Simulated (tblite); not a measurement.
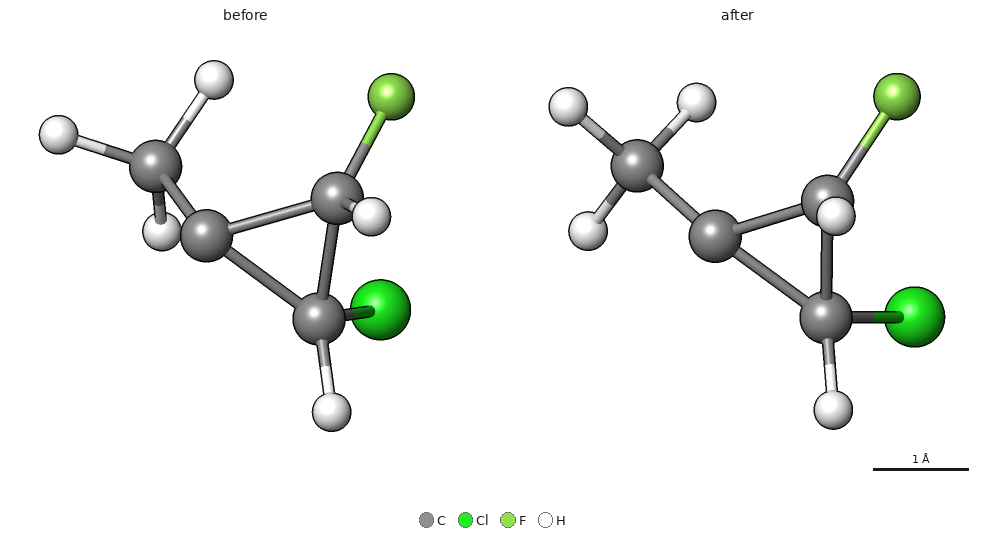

The structure of C4H5ClF (multiplicity 2) before (left) and after (right) a relaxation, at one scale.

Style: ball-and-stick. Shown from a free direction.

Computed with GFN2-xTB geometry optimisation, gas phase (tblite). 

Question: What changed between the two?

Answer: After 70 geometry steps the energy has fallen by 13.5 kcal/mol. The largest move after the best rigid fit is that of an H atom, 0.72 Å. Largest moves by element: H 0.72 Å, Cl 0.45 Å, C 0.35 Å, F 0.34 Å. Some distances before and after: C–C 1.540 → 1.467 Å, C–C 1.520 → 1.453 Å, C–C 1.497 → 1.461 Å, C–H 1.115 → 1.088 Å. Among the angles between lasting bonds that change: C–C–C 110.1° → 133.1°, C–C–C 115.5° → 132.4°, Cl–C–C 113.9° → 120.2°. Among other motions, torsion angles change about C–C by about 40°. Cost: 0.26 s on 1 thread of Arm Neoverse V2, with other jobs on the host.
